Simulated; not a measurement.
# Mo3S6 sheet: levels of theory

The task, for Mo3S6 sheet: compare levels of theory; the runs are relaxing the atoms and single point.

Program: an electronic-structure code. Level of theory: DFT PBE+D3(BJ), scalar-relativistic, plane waves, PAW, and further levels as typed in the inputs. These are calculated values, not measurements.

**1. The system as given**

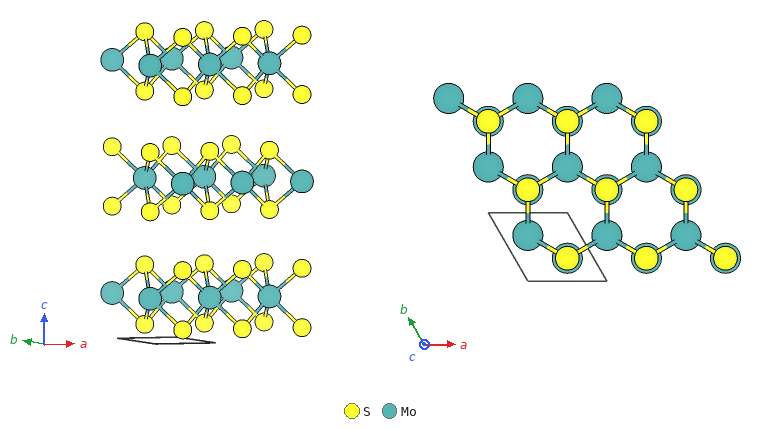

Start, viewed from the side (left, normal up) and from above (right); sulfur yellow, molybdenum teal. 3×3×1 cells are drawn.

Coordinates:

```
S Mo
1.0
     3.16000    0.00000    0.00000
    -1.58000    2.73664    0.00000
     0.00000    0.00000   33.42400
S Mo
6 3
Direct
  0.66667 0.33333 0.26927
  0.66667 0.33333 0.36291
  0.33333 0.66667 0.45318
  0.33333 0.66667 0.54682
  0.66667 0.33333 0.63709
  0.66667 0.33333 0.73073
  0.33333 0.66667 0.31609
  0.66667 0.33333 0.50000
  0.33333 0.66667 0.68391
```

**2. Relaxing the atoms: Mo3S6 sheet, no spin**

input.yaml

```yaml
crystal:
  lattice:
    - [3.16, 0.0, 0.0]
    - [-1.58, 2.736640276, 0.0]
    - [0.0, 0.0, 33.424]
  atoms:
    - { symbol: S, position: [0.6666666667, 0.3333333333, 0.2692675921] }
    - { symbol: Mo, position: [0.3333333333, 0.6666666667, 0.3160902346] }
    - { symbol: S, position: [0.6666666667, 0.3333333333, 0.362912877] }
    - { symbol: S, position: [0.3333333333, 0.6666666667, 0.4531773576] }
    - { symbol: Mo, position: [0.6666666667, 0.3333333333, 0.5] }
    - { symbol: S, position: [0.3333333333, 0.6666666667, 0.5468226424] }
    - { symbol: S, position: [0.6666666667, 0.3333333333, 0.637087123] }
    - { symbol: Mo, position: [0.3333333333, 0.6666666667, 0.6839097654] }
    - { symbol: S, position: [0.6666666667, 0.3333333333, 0.7307324079] }
  periodic: [true, true, false]
scf:
  occupations: { method: gaussian, width: 0.02 }
  n_extra_bands: 6
output:
  forces: true
  stress: false
  write_density: true
  write_potential: true
  elf: true
  volumetric_format: npy
kpoints:
  mp_grid: { grid: [12, 12, 1] }
hamiltonian:
  xc: pbe
  dispersion: d3bj
relax:
  f_tol: 0.004
  max_steps: 100
```

Launch:

```console
$ dft run input.yaml --threads 4 --pin off --max-ram 12288MiB --backend cpu --events-out ev --progress --plain --runs-dir out
```

What it wrote, shortened:

```text
Warning: crystal.periodic: the lattice vector that does not repeat stood 0.000° off the slab's normal, 33.424 Å along it as the deck builds it. The run solves the slab on a vector along the normal, 54.648 Å long, with every atom where it was (on the deck's vector they left 18.00 Å outside [...]
Warning: RAYON_NUM_THREADS=4 ignored (pool sized by the plan → 4); use --threads N
[...]
scf.n_extra_bands = 6 over 39 filled bands (N_el = 78.0): the run solves 45 bands
[...]
Pseudopotentials: kind: paw
Pseudopotential: S, paw, valence charge 6, recommended cutoff 420 eV (normal), S.paw
Pseudopotential: Mo, paw, valence charge 14, recommended cutoff 420 eV (normal), Mo.paw
Functional definition: PBE
[...]
Crystal: 9 atoms, lattice volume = 472.584 Å³
Basis set: ecut = 420 eV, 9135 PW (Γ), exchange–correlation on 48×48×750 points (8 copies of the dense FFT grid, shifted against one another)
Bands: 45, of which v1, the nominal top of the filled ones, is band 39 counted from 1 (38 counted from 0)
Symmetry: 12 space group operations
Space group: P-6m2 (ITA 187), of the structure as read, at distance tolerance 7.8e-5 Å
k-points: 19 of 144 (time reversal used)
[...]
SCF iter   1: F=—  HF=-20291.821930 eV  |F-HF|=—  |Δ(HF+E_count)|=         —  Δρ=3.34e-3  dr2=9.93e-2  ethr=1.77e-3  ⟨swp⟩=11.6  Hψ=5332  notcnv=0
[...]
relax step   1: F+E_penalty+E_count = -20291.83850413 eV  Δ(F+E_penalty+E_count) = +0.000e0 eV  max|allowed force component| = 3.332e-2 eV/Å  Δτ_max = 0.0000 Å  (8 SCF iters, dr2 threshold 4.00e-7 eV, accepted)
[...]
WARN: The output density's exchange-correlation potential varies sharply where the density is thin. Do not read a vacuum level from v_tot or v_xc, or from such a field of the output density. On a cell that repeats whose density bears no net charge and no dipole along the vacuum's axis use [...]
SCF converged after 3 iterations
Free energy (F): -20291.843336 eV
[...]
E sigma→0 (E₀):  -20291.843336 eV
Fermi energy:    -4.790722 eV
[...]
--- Forces (eV/Å), atoms counted from 1 ---
  atom   1  S      0.00000000    -0.00000000    -0.00064876
  atom   2  Mo    -0.00000000    -0.00000000    -0.00059238
  atom   3  S     -0.00000000    -0.00000000     0.00144290
  atom   4  S      0.00000000     0.00000000    -0.00239156
  atom   5  Mo     0.00000000     0.00000000     0.00000000
  atom   6  S      0.00000000     0.00000000     0.00239156
  atom   7  S     -0.00000000    -0.00000000    -0.00144290
  atom   8  Mo    -0.00000000    -0.00000000     0.00059238
[...]
--- Band table (eV; the first three rows and the last of 19) ---
[...]
--- Relaxed structure (5 steps of the walk, 5 accepted, 0 SCFs on fresh bases) ---
  F+E_penalty+E_count = -20291.84333610 eV   max|allowed force component| = 2.392e-3 eV/Å
  cell:  # Å, volume = 472.5841 Å³
    - [3.160000000023772, 0.0, 0.0]
    - [-1.580000000011886, 2.736640275979413, 0.0]
    - [0.0, 0.0, 54.6480000065984]
  atoms:
    - { symbol: S, position: [0.6666666666666667, 0.3333333333333335, 0.16651596661662726] }
    - { symbol: Mo, position: [0.33333333333333337, 0.6666666666666667, 0.1951491663153553] }
    - { symbol: S, position: [0.6666666666666667, 0.3333333333333335, 0.2237519632666662] }
    - { symbol: S, position: [0.33333333333333337, 0.6666666666666667, 0.27722377307687684] }
    - { symbol: Mo, position: [0.6666666666666667, 0.3333333333333335, 0.3058117405574245] }
    - { symbol: S, position: [0.33333333333333337, 0.6666666666666667, 0.33439970803797225] }
    - { symbol: S, position: [0.6666666666666667, 0.3333333333333335, 0.3878715178481828] }
    - { symbol: Mo, position: [0.33333333333333337, 0.6666666666666667, 0.4164743147994937] }
    - { symbol: S, position: [0.6666666666666667, 0.3333333333333335, 0.4451075144982218] }
```

Run time: 36 s. Hardware: 4 threads of Intel Xeon 6975P-C (Granite Rapids), shared host; peak memory 1.1 GiB.

Relaxation path:

| step | E - E(step 1) (eV/cell) | largest force component (eV/Å) |
| --- | --- | --- |
| 1 | 0.0000 | 0.0333 |
| 2 | -0.0028 | 0.0662 |
| 3 | -0.0048 | 0.0267 |
| 4 | -0.0048 | 0.0024 |
| 5 | -0.0048 | 0.0024 |

Step 1 is the start.

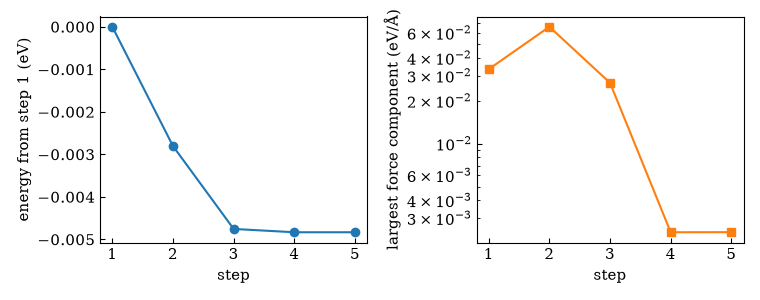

Energy and largest force along the relaxation.

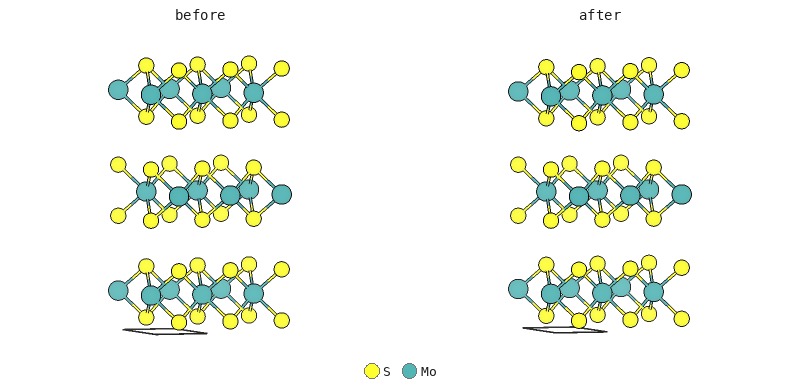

Before and after, at one scale.

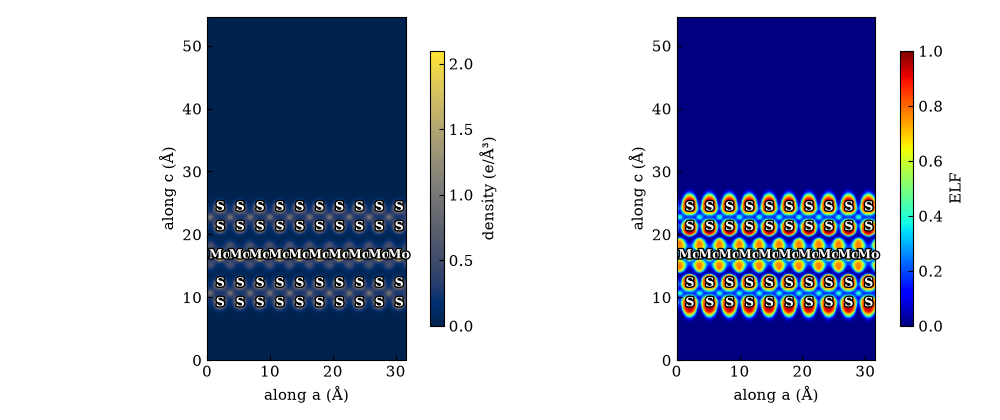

Density (left) and ELF (right) in a lattice plane of the grid's cell (edges 3.16 and 54.65 Å, at 0.333 of the third edge), which holds S and Mo. Only atoms in the plane are labelled; the density scale stops at 2.10 e/Å³. Both are smooth fields of the valence electrons: close to the nuclei they are not physical.

Maxima of ELF outside the ion cores: 0.96 beside S, off the lines to its neighbours, 0.9 Å from S; 0.87 on the S–Mo line, 0.8 Å from S; 0.46 between the atoms, 1.8 Å from Mo.

**3. Single point: LDA with spin-orbit coupling**

It takes the final geometry of step 2.

input.yaml

```yaml
crystal:
  lattice:
    - [3.16, 0.0, 0.0]
    - [-1.58, 2.736640276, 0.0]
    - [0.0, 0.0, 54.6480000066]
  atoms:
    - { symbol: S, position: [0.6666666667, 0.3333333333, 0.1665159666] }
    - { symbol: Mo, position: [0.3333333333, 0.6666666667, 0.1951491663] }
    - { symbol: S, position: [0.6666666667, 0.3333333333, 0.2237519633] }
    - { symbol: S, position: [0.3333333333, 0.6666666667, 0.2772237731] }
    - { symbol: Mo, position: [0.6666666667, 0.3333333333, 0.3058117406] }
    - { symbol: S, position: [0.3333333333, 0.6666666667, 0.334399708] }
    - { symbol: S, position: [0.6666666667, 0.3333333333, 0.3878715178] }
    - { symbol: Mo, position: [0.3333333333, 0.6666666667, 0.4164743148] }
    - { symbol: S, position: [0.6666666667, 0.3333333333, 0.4451075145] }
  periodic: [true, true, false]
scf:
  occupations: { method: gaussian, width: 0.01 }
  n_extra_bands: 8
output:
  eigenvalues: true
  eigenstates:
    kpoints:
      - [0.333333, 0.333333, 0.0]
      - [0.0, 0.0, 0.0]
      - [0.166667, 0.166667, 0.0]
      - [0.175, 0.175, 0.0]
      - [0.183333, 0.183333, 0.0]
    top_band: c8
    e_range: [-2.5, 3]
kpoints:
  mp_grid: { grid: [12, 12, 1] }
hamiltonian:
  xc: lda
  pseudopotentials: { kind: paw_fr }
magnetization:
  noncollinear: true
  spin_orbit: true
```

Launch:

```console
$ dft run input.yaml --threads 4 --pin off --max-ram 12288MiB --backend cpu --events-out ev --progress --plain --runs-dir out
```

What it wrote, shortened:

```text
Warning: RAYON_NUM_THREADS=4 ignored (pool sized by the plan → 4); use --threads N
scf.n_extra_bands = 8 over 78 filled bands (N_el = 78.0): the run solves 86 bands
[...]
Pseudopotentials: kind: paw_fr
Pseudopotential: S, paw_fr, valence charge 6, recommended cutoff 420 eV (normal), S.paw#standard-fr
Pseudopotential: Mo, paw_fr, valence charge 14, recommended cutoff 420 eV (normal), Mo.paw#standard-fr
Functional definition: SPW92
[...]
non-collinear run that drives no moment, with spin-orbit: no starting moment large enough to seed its density (crystal.atoms[].spin), no starting occupations that ask for one, no magnetisation constraint and no magnetic field, so the semilocal B_xc is pinned to zero
Crystal: 9 atoms, lattice volume = 472.584 Å³
Basis set: ecut = 420 eV, 9135 PW (Γ)
Bands: 86, of which v1, the nominal top of the filled ones, is band 78 counted from 1 (77 counted from 0)
[...]
an eigenvalue changed by more than its tolerance at an iteration that met the thresholds in force, so the SCF went on 1 time: the last check found none over its tolerance
Magnetization: |M| = 0.0000 μB,  M = (+0.0000, +0.0000, +0.0000) μB
Absolute magnetization: 0.0000 μB (∫|m|)
  site 0: m = (+0.0000, +0.0000, +0.0000) μB, |m| = 0.0000 μB  (R = 0.99 Å)
  site 1: m = (+0.0000, +0.0000, +0.0000) μB, |m| = 0.0000 μB  (R = 0.99 Å)
  site 2: m = (+0.0000, +0.0000, +0.0000) μB, |m| = 0.0000 μB  (R = 0.99 Å)
  site 3: m = (+0.0000, +0.0000, +0.0000) μB, |m| = 0.0000 μB  (R = 0.99 Å)
  site 4: m = (+0.0000, +0.0000, +0.0000) μB, |m| = 0.0000 μB  (R = 0.99 Å)
  site 5: m = (+0.0000, +0.0000, +0.0000) μB, |m| = 0.0000 μB  (R = 0.99 Å)
  site 6: m = (+0.0000, +0.0000, +0.0000) μB, |m| = 0.0000 μB  (R = 0.99 Å)
  site 7: m = (+0.0000, +0.0000, +0.0000) μB, |m| = 0.0000 μB  (R = 0.99 Å)
  site 8: m = (+0.0000, +0.0000, +0.0000) μB, |m| = 0.0000 μB  (R = 0.99 Å)
Free energy (F): -19757.896611 eV
[...]
E sigma→0 (E₀):  -19757.896611 eV
Fermi energy:    -5.037523 eV
[...]
--- Band table (eV; the first three rows and the last of 19) ---
[...]
```

Wall time 1.8 min (4 threads of Intel Xeon 6975P-C (Granite Rapids), shared host); peak memory 3.7 GiB.

**4. Single point: r2SCAN with spin-orbit coupling**

It takes the final geometry of step 2.

input.yaml, as its differences from that of step 3:

```diff
@@ -33,3 +33,3 @@
 hamiltonian:
-  xc: lda
+  xc: r2scan
   pseudopotentials: { kind: paw_fr }
```

Launch:

```console
$ dft run input.yaml --threads 4 --pin off --max-ram 12288MiB --backend cpu --events-out ev --progress --plain --runs-dir out
```

What it wrote, shortened:

```text
Warning: RAYON_NUM_THREADS=4 ignored (pool sized by the plan → 4); use --threads N
scf.n_extra_bands = 8 over 78 filled bands (N_el = 78.0): the run solves 86 bands
[...]
[... 1 set-up line as earlier in the session ...]
Pseudopotential: S, paw_fr, valence charge 6, recommended cutoff 500 eV (meta_gga), S.paw#standard-fr
Pseudopotential: Mo, paw_fr, valence charge 14, recommended cutoff 500 eV (meta_gga), Mo.paw#standard-fr
Functional definition: r2SCAN
[...]
non-collinear run that drives no moment, with spin-orbit: no starting moment large enough to seed its density (crystal.atoms[].spin), no starting occupations that ask for one, no magnetisation constraint and no magnetic field, so the semilocal B_xc is pinned to zero
Crystal: 9 atoms, lattice volume = 472.584 Å³
Basis set: ecut = 500 eV, 11899 PW (Γ), exchange–correlation on 96×96×1600 points (64 copies of the dense FFT grid, shifted against one another)
[...]
NSCF: frozen V_eff on 5 k-points
SCF converged after 13 iterations
Magnetization: |M| = 0.0000 μB,  M = (+0.0000, +0.0000, +0.0000) μB
Absolute magnetization: 0.0000 μB (∫|m|)
  site 0: m = (+0.0000, +0.0000, +0.0000) μB, |m| = 0.0000 μB  (R = 0.99 Å)
  site 1: m = (+0.0000, +0.0000, +0.0000) μB, |m| = 0.0000 μB  (R = 0.99 Å)
  site 2: m = (+0.0000, +0.0000, +0.0000) μB, |m| = 0.0000 μB  (R = 0.99 Å)
  site 3: m = (+0.0000, +0.0000, +0.0000) μB, |m| = 0.0000 μB  (R = 0.99 Å)
  site 4: m = (+0.0000, +0.0000, +0.0000) μB, |m| = 0.0000 μB  (R = 0.99 Å)
  site 5: m = (+0.0000, +0.0000, +0.0000) μB, |m| = 0.0000 μB  (R = 0.99 Å)
  site 6: m = (+0.0000, +0.0000, +0.0000) μB, |m| = 0.0000 μB  (R = 0.99 Å)
  site 7: m = (+0.0000, +0.0000, +0.0000) μB, |m| = 0.0000 μB  (R = 0.99 Å)
  site 8: m = (+0.0000, +0.0000, +0.0000) μB, |m| = 0.0000 μB  (R = 0.99 Å)
Free energy (F): -20327.379930 eV
[...]
E sigma→0 (E₀):  -20327.379930 eV
Fermi energy:    -4.915022 eV
[...]
--- Band table (eV; the first three rows and the last of 19) ---
[...]
  the weakly bound empty levels are not read free of the cell's end (spinor_tau)
```

Run time: 2.9 min. Hardware: 4 threads of Intel Xeon 6975P-C (Granite Rapids), shared host; peak memory 5.5 GiB.

**5. Summary of results**

```
step                            level  energy (eV)  gap on the mesh (eV)     time
   2                       PBE+D3(BJ)   -20291.843                  1.00     36 s
   3     LDA with spin-orbit coupling   -19757.897                  0.92  1.8 min
   4  r2SCAN with spin-orbit coupling   -20327.380                  1.10  2.9 min
```

Totals of different systems or levels have different zeros; only balanced differences at one level mean anything.

What this shows: The gap on the mesh runs from 0.92 eV with LDA with spin-orbit coupling to 1.10 eV with r2SCAN with spin-orbit coupling.

These are semilocal Kohn-Sham gaps, which aren't the measured quantity. Such gaps usually fall short of the measured ones.
